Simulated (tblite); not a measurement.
# C$_{5}$H$_{12}$BNSi$_{2}$: geometry relaxation (part 1 of 2)

System: C$_{5}$H$_{12}$BNSi$_{2}$, SMILES BN[Si@H]([SiH2]C#C)C(=C)C.
Method: GFN2-xTB geometry optimisation, gas phase (tblite 0.8.0).

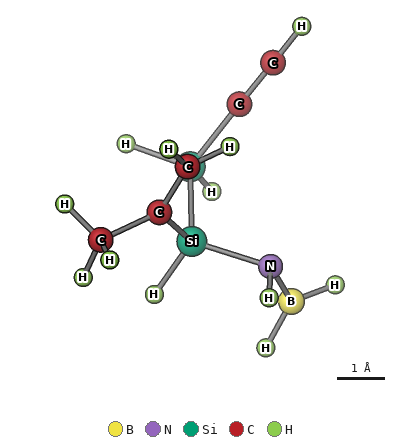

Fig. 1: The input geometry (ball-and-stick view, seen at a tilt).

## Input
```
{"job": {"xc": "GFN2-xTB", "basis": "xTB", "kind": "relax"}, "charge": 0, "multiplicity": 1}
B     -1.754300     2.528100    -0.232700
N     -1.308100     1.239200    -0.893700
Si    -0.579100     0.189000     0.391600
Si     1.377000     1.035400     1.041700
C      2.463400     1.219200    -0.382900
C      3.178400     1.346800    -1.351600
C     -0.329100    -1.511100    -0.295000
C      0.408900    -1.682300    -1.393300
C     -0.945900    -2.700200     0.395300
H     -2.591700     2.517600     0.620400
H     -1.327400     3.560400    -0.605900
H     -2.163500     0.747200    -1.232700
H     -1.496800     0.126100     1.558100
H      2.002100     0.110000     2.014800
H      1.158200     2.348700     1.679100
H      3.811600     1.459300    -2.179100
H      0.851900    -0.838000    -1.906700
H      0.559400    -2.685200    -1.808400
H     -0.157800    -3.401500     0.720200
H     -1.637300    -3.213500    -0.297300
H     -1.528600    -2.378400     1.295600
```

The first line tells a small driver script what to run in tblite; the rest is the geometry in Å.

Command:
```bash
OMP_NUM_THREADS=1 python <driver script> task.json out
```

## Log
```
step      E/eV     max force
  0    -661.64661    2.032
  1    -661.77139    4.307
  2    -661.84103    2.521
  3    -661.91694    0.506
  4    -661.93593    0.321
  5    -661.96202    0.677
  6    -661.98397    0.566
  7    -662.01228    0.586
  8    -662.03852    0.490
  9    -662.05939    0.468
 10    -662.07757    0.524
 11    -662.09392    0.532
 12    -662.11398    0.462
 13    -662.13943    0.355
 14    -662.17089    0.475
 15    -662.21683    0.571
 16    -662.28056    0.888
 17    -662.36911    1.197
 18    -662.46903    0.975
 19    -662.61627    1.237
 20    -662.57130    1.241
 21    -662.68356    0.457
 22    -662.71076    0.409
 23    -662.75750    0.529
 24    -662.79414    0.393
 25    -662.81406    0.374
 26    -662.83995    0.473
 27    -662.86370    0.421
 28    -662.88053    0.339
 29    -662.88887    0.237
 30    -662.89518    0.184
 31    -662.90113    0.162
 32    -662.90651    0.189
 33    -662.91044    0.161
 34    -662.91294    0.146
 35    -662.91518    0.133
 36    -662.91804    0.137
 37    -662.92360    0.133
 38    -662.92625    0.103
 39    -662.92865    0.088
 40    -662.93047    0.112
 41    -662.93247    0.102
 42    -662.93416    0.110
 43    -662.93585    0.094
 44    -662.93784    0.118
 45    -662.94035    0.162
 46    -662.94309    0.134
 47    -662.94550    0.117
 48    -662.94749    0.114
 49    -662.94941    0.138
 50    -662.95122    0.145
 51    -662.95249    0.091
 52    -662.95332    0.062
 53    -662.95402    0.062
 54    -662.95476    0.086
 55    -662.95552    0.082
 56    -662.95616    0.080
 57    -662.95669    0.059
 58    -662.95726    0.072
 59    -662.95784    0.072
 60    -662.95834    0.064
 61    -662.95880    0.044
 62    -662.95931    0.055
 63    -662.95986    0.065
 64    -662.96031    0.058
 65    -662.96059    0.110
 66    -662.96081    0.092
 67    -662.96108    0.043
 68    -662.96179    0.077
 69    -662.96220    0.069
 70    -662.96282    0.055
 71    -662.96344    0.064
 72    -662.96439    0.089
 73    -662.96557    0.110
 74    -662.96657    0.075
 75    -662.96731    0.072
 76    -662.96799    0.066
 77    -662.96882    0.095
 78    -662.96980    0.108
 79    -662.97070    0.071
 80    -662.97137    0.075
 81    -662.97196    0.064
 82    -662.97263    0.087
 83    -662.97364    0.084
 84    -662.97454    0.060
 85    -662.97530    0.072
 86    -662.97592    0.071
 87    -662.97679    0.084
 88    -662.97783    0.073
 89    -662.97867    0.064
 90    -662.97956    0.082
 91    -662.98065    0.108
 92    -662.98222    0.109
 93    -662.98428    0.132
 94    -662.98574    0.194
 95    -662.98845    0.098
 96    -662.99041    0.089
 97    -662.99311    0.114
 98    -662.99522    0.120
 99    -662.99883    0.146
100    -663.00140    0.131
101    -663.00259    0.269
102    -663.00536    0.101
103    -663.00695    0.070
104    -663.00975    0.087
105    -663.01103    0.094
106    -663.01232    0.113
107    -663.01388    0.095
108    -663.01547    0.079
109    -663.01706    0.080
110    -663.01813    0.089
111    -663.01910    0.058
112    -663.01972    0.063
113    -663.02032    0.058
114    -663.02089    0.060
115    -663.02143    0.065
116    -663.02182    0.050
117    -663.02211    0.034
118    -663.02211    0.034
119    -663.02223    0.067
120    -663.02234    0.080
121    -663.02247    0.025
122    -663.02259    0.056
123    -663.02271    0.060
124    -663.02280    0.026
125    -663.02290    0.025
126    -663.02304    0.065
127    -663.02317    0.068
128    -663.02327    0.038
129    -663.02335    0.024
130    -663.02347    0.051
131    -663.02362    0.075
132    -663.02380    0.061
133    -663.02397    0.031
134    -663.02415    0.038
135    -663.02438    0.083
136    -663.02465    0.094
137    -663.02490    0.062
138    -663.02511    0.029
139    -663.02530    0.054
140    -663.02550    0.075
141    -663.02569    0.056
142    -663.02583    0.029
143    -663.02595    0.032
144    -663.02608    0.055
145    -663.02623    0.056
146    -663.02636    0.029
147    -663.02647    0.022
148    -663.02656    0.042
149    -663.02667    0.049
150    -663.02680    0.038
151    -663.02694    0.033
152    -663.02707    0.028
153    -663.02717    0.036
154    -663.02728    0.030
155    -663.02738    0.025
156    -663.02748    0.029
157    -663.02758    0.037
158    -663.02769    0.033
159    -663.02784    0.028
160    -663.02803    0.030
161    -663.02825    0.048
162    -663.02848    0.054
163    -663.02870    0.043
164    -663.02889    0.038
165    -663.02912    0.051
166    -663.02944    0.064
167    -663.02986    0.060
168    -663.03032    0.056
169    -663.03071    0.045
170    -663.03100    0.047
171    -663.03127    0.045
172    -663.03164    0.068
173    -663.03218    0.090
174    -663.03281    0.080
175    -663.03329    0.080
176    -663.03363    0.063
177    -663.03402    0.044
178    -663.03447    0.044
179    -663.03488    0.060
180    -663.03529    0.074
181    -663.03552    0.048
182    -663.03571    0.029
183    -663.03592    0.105
184    -663.03615    0.058
185    -663.03647    0.073
186    -663.03703    0.091
187    -663.03721    0.040
188    -663.03736    0.038
189    -663.03750    0.064
190    -663.03772    0.077
191    -663.03789    0.039
192    -663.03805    0.035
193    -663.03822    0.066
194    -663.03840    0.074
195    -663.03856    0.049
196    -663.03867    0.022
197    -663.03875    0.030
198    -663.03885    0.053
199    -663.03899    0.058
200    -663.03914    0.041
201    -663.03925    0.021
202    -663.03933    0.021
203    -663.03943    0.030
204    -663.03959    0.035
205    -663.03981    0.035
206    -663.04006    0.035
207    -663.04029    0.041
208    -663.04054    0.041
209    -663.04089    0.043
210    -663.04129    0.044
211    -663.04161    0.032
212    -663.04180    0.030
213    -663.04196    0.034
214    -663.04218    0.037
215    -663.04245    0.035
216    -663.04266    0.034
217    -663.04280    0.028
218    -663.04290    0.037
219    -663.04302    0.032
220    -663.04316    0.034
221    -663.04333    0.043
222    -663.04355    0.043
223    -663.04380    0.033
224    -663.04400    0.029
225    -663.04415    0.032
226    -663.04427    0.031
227    -663.04439    0.021
228    -663.04452    0.023
229    -663.04464    0.027
230    -663.04477    0.054
231    -663.04498    0.053
232    -663.04552    0.047
233    -663.04580    0.042
234    -663.04601    0.024
235    -663.04610    0.022
236    -663.04620    0.023
237    -663.04633    0.030
238    -663.04643    0.021
239    -663.04650    0.016
240    -663.04656    0.018
241    -663.04664    0.027
242    -663.04674    0.029
243    -663.04683    0.023
244    -663.04691    0.021
245    -663.04697    0.022
246    -663.04702    0.016
247    -663.04705    0.020
248    -663.04709    0.032
249    -663.04715    0.023
250    -663.04728    0.028
251    -663.04743    0.024
252    -663.04754    0.024
253    -663.04766    0.026
254    -663.04780    0.033
255    -663.04796    0.034
256    -663.04810    0.027
257    -663.04824    0.028
258    -663.04837    0.028
259    -663.04860    0.038
260    -663.04882    0.045
261    -663.04901    0.035
262    -663.04916    0.034
263    -663.04934    0.030
264    -663.04947    0.069
265    -663.04976    0.058
266    -663.05003    0.029
267    -663.05029    0.034
268    -663.05041    0.028
269    -663.05065    0.031
270    -663.05083    0.039
271    -663.05096    0.031
272    -663.05106    0.024
273    -663.05109    0.030
274    -663.05119    0.023
275    -663.05126    0.029
276    -663.05138    0.034
277    -663.05146    0.022
278    -663.05154    0.016
279    -663.05159    0.015
280    -663.05165    0.014
281    -663.05173    0.020
282    -663.05180    0.018
283    -663.05185    0.018
284    -663.05189    0.020
285    -663.05193    0.015
286    -663.05198    0.020
287    -663.05206    0.021
288    -663.05214    0.018
289    -663.05222    0.019
290    -663.05227    0.017
291    -663.05232    0.019
292    -663.05239    0.019
293    -663.05248    0.022
294    -663.05259    0.030
295    -663.05270    0.022
296    -663.05278    0.016
297    -663.05283    0.015
298    -663.05288    0.020
299    -663.05297    0.028
300    -663.05307    0.029
301    -663.05316    0.022
302    -663.05322    0.017
303    -663.05327    0.017
304    -663.05330    0.015
305    -663.05334    0.012
306    -663.05336    0.015
307    -663.05339    0.018
308    -663.05341    0.014
309    -663.05342    0.008
310    -663.05344    0.008
311    -663.05345    0.012
312    -663.05346    0.015
313    -663.05348    0.012
314    -663.05349    0.004
315    -663.05349    0.005
316    -663.05349    0.005
317    -663.05350    0.005
318    -663.05350    0.006
319    -663.05351    0.005
320    -663.05351    0.005
321    -663.05351    0.004
322    -663.05352    0.004
```

## Trajectory as extended XYZ (Å, eV, eV/Å), 11 of the 12 frames kept, from step=0 to step=322
```
21
Properties=species:S:1:pos:R:3:forces:R:3 step=0 energy=-661.64661
B    -1.7543    2.5281   -0.2327    0.0730  -1.0370  -0.7900
N    -1.3081    1.2392   -0.8937   -1.1200   0.3110   1.6670
Si   -0.5791    0.1890    0.3916   -1.4240   0.9380  -0.7770
Si    1.3770    1.0354    1.0417    0.0230   0.3120   1.3720
C     2.4634    1.2192   -0.3829    1.3520   0.2780  -1.4590
C     3.1784    1.3468   -1.3516   -0.4770  -0.0800   0.7290
C    -0.3291   -1.5111   -0.2950    0.0110  -0.8280  -0.6700
C     0.4089   -1.6823   -1.3933   -0.2040  -0.3140   0.1340
C    -0.9459   -2.7002    0.3953   -0.3600   0.0460   0.4760
H    -2.5917    2.5176    0.6204    0.2400  -0.0380  -0.4450
H    -1.3274    3.5604   -0.6059    0.1700  -0.2920   0.1400
H    -2.1635    0.7472   -1.2327    0.8780   0.4710   0.2970
H    -1.4968    0.1261    1.5581   -0.0370  -0.1960  -0.0250
H     2.0021    0.1100    2.0148    0.1100   0.1980  -0.0850
H     1.1582    2.3487    1.6791    0.2410  -0.0090   0.0140
H     3.8116    1.4593   -2.1791    0.0660   0.0040  -0.1670
H     0.8519   -0.8380   -1.9067   -0.0500  -0.2850   0.0490
H     0.5594   -2.6852   -1.8084    0.0770   0.5190   0.0770
H    -0.1578   -3.4015    0.7202   -0.4460   0.2330  -0.1730
H    -1.6373   -3.2135   -0.2973    0.3690   0.1100   0.3950
H    -1.5286   -2.3784    1.2956    0.5090  -0.3410  -0.7570
21
Properties=species:S:1:pos:R:3:forces:R:3 step=29 energy=-662.88887
B    -1.8372    2.5396   -0.3297    0.1110   0.0350  -0.0820
N    -1.6818    1.1566   -0.3739   -0.0940   0.0260   0.1130
Si   -0.5721    0.1420    0.5455   -0.0900   0.0560  -0.0810
Si    1.4380    1.1656    1.0830   -0.0950  -0.1290  -0.1740
C     2.5227    1.3029   -0.4147    0.0290   0.0310   0.0580
C     3.2455    1.3889   -1.3724    0.0640   0.0260  -0.0170
C    -0.3485   -1.5373   -0.3350   -0.0040   0.0320   0.0410
C     0.3452   -1.6959   -1.4569   -0.0700   0.0690   0.0070
C    -0.9458   -2.7443    0.3366   -0.0760  -0.0040   0.0290
H    -2.7996    3.0439   -0.7806    0.0920  -0.0470  -0.0100
H    -0.9790    3.1766    0.1535   -0.0390   0.0190   0.0270
H    -2.4512    0.6677   -0.8115    0.1270  -0.1360  -0.0190
H    -1.3672   -0.1429    1.7699    0.0500  -0.0720   0.0220
H     2.1734    0.2913    2.0121    0.0720   0.0110   0.0430
H     1.3838    2.4975    1.6930   -0.0090   0.0330  -0.0110
H     3.8963    1.4731   -2.1980   -0.0820  -0.0200   0.0200
H     0.7989   -0.8715   -1.9782    0.0260   0.1000   0.0260
H     0.4791   -2.6638   -1.9219   -0.0220   0.0180   0.0640
H    -0.1745   -3.4443    0.6544    0.0420   0.0200  -0.0700
H    -1.6122   -3.2600   -0.3499   -0.0010  -0.1070  -0.0600
H    -1.5228   -2.4688    1.2124   -0.0300   0.0390   0.0760
21
Properties=species:S:1:pos:R:3:forces:R:3 step=58 energy=-662.95726
B    -1.7557    2.4915   -0.3870    0.0290  -0.0020   0.0110
N    -1.6427    1.1074   -0.2980   -0.0110   0.0000   0.0050
Si   -0.5902    0.1095    0.6928    0.0310  -0.0380  -0.0180
Si    1.4451    1.1425    1.0754    0.0130   0.0030   0.0710
C     2.5016    1.2871   -0.4400    0.0100  -0.0040   0.0280
C     3.2219    1.3964   -1.3970   -0.0210  -0.0100  -0.0180
C    -0.4047   -1.5318   -0.2549   -0.0390   0.0260   0.0010
C     0.2523   -1.5619   -1.4084   -0.0070   0.0070   0.0060
C    -0.9806   -2.7943    0.3266    0.0090   0.0230   0.0000
H    -2.5620    2.9748   -1.0882   -0.0090  -0.0260  -0.0080
H    -1.0332    3.1580    0.2515    0.0050  -0.0170   0.0060
H    -2.2861    0.5720   -0.8637   -0.0070   0.0080  -0.0270
H    -1.3567   -0.1892    1.9273    0.0000   0.0060  -0.0130
H     2.2704    0.3664    2.0244   -0.0230   0.0230  -0.0260
H     1.3547    2.5107    1.6039    0.0030  -0.0050   0.0130
H     3.8456    1.4881   -2.2395    0.0010   0.0010  -0.0250
H     0.6856   -0.6711   -1.8335    0.0160  -0.0100  -0.0150
H     0.3903   -2.4713   -1.9757   -0.0220   0.0010   0.0020
H    -0.1799   -3.4601    0.6482    0.0030   0.0180   0.0110
H    -1.5758   -3.3283   -0.4138    0.0250   0.0160   0.0060
H    -1.6088   -2.5794    1.1872   -0.0070  -0.0180  -0.0080
```

The GFN2-xTB geometry optimisation behind this (21 atoms in its input) took 3.7 s of wall time on one thread of AMD EPYC 7B13. The host was shared, so the time is rough.
